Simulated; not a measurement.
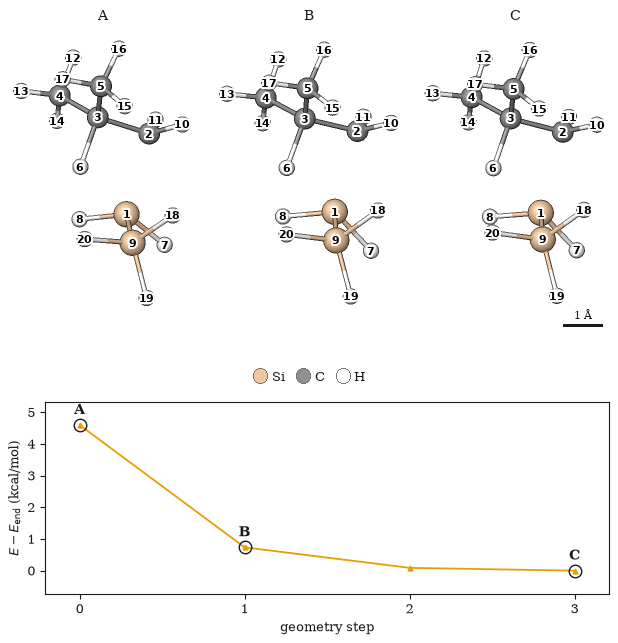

Frames of a constrained relaxation of C4H14Si2, marked on the history of the run. The picture is a ball-and-stick view, seen from a free direction.

The reaction that was planned forms Si1–H6 and breaks Si1–C2, C3–H6 (atoms numbered from 1 in input order).

Computed with RKS PBE0-D4/def2-SVP. (held fixed: the distance between atoms 1 (Si) and 6 (H), the distance between atoms 1 (Si) and 2 (C), the distance between atoms 3 (C) and 6 (H), counting from 1; force threshold 0.08 eV/Å; at most 120 steps)

Q: Describe the path.

A: The atom that moves furthest after the best rigid fit is H20 (0.21 Å). Largest moves by element: H 0.21 Å, Si 0.11 Å, C 0.08 Å. Among the contacts that change: Si1–Si9 2.304 → 2.352 Å, Si1–C3 2.646 → 2.611 Å, Si9–H18 1.465 → 1.498 Å, Si1–H7 1.491 → 1.518 Å. Among the angles between lasting bonds that change: H8–Si1–Si9 123.9° → 117.4°, H7–Si1–H8 101.2° → 105.1°, Si1–Si9–H18 112.7° → 109.5°. Over 3 geometry steps the energy falls by 4.59 kcal/mol. Largest force component left free by the constraints: 0.57 eV/Å at the start, 0.029 eV/Å at the end. From step 0 to 1: H20 moves most (0.17 Å), energy −3.86 kcal/mol. From step 1 to 3: H19 moves most (0.07 Å), energy −0.74 kcal/mol.

| step | E − E(0), kcal/mol | largest force component, eV/Å |
| --- | --- | --- |
| 0 | 0.00 | 0.5746 |
| 1 | -3.86 | 0.2811 |
| 2 | -4.51 | 0.0805 |
| 3 | -4.59 | 0.0288 |

Run time: the PBE0-D4/def2-SVP run behind this (20 atoms in its input) took 13 s (wall time) on one NVIDIA H100 GPU, with 2 threads (processor not recorded). The command was `dft run in.yaml --threads 2 --pin off --events-out ev --progress --plain --max-ram 32768MiB --backend cuda --devices 0, --max-vram 18GiB`. The GPU was shared, and the program was a development build.
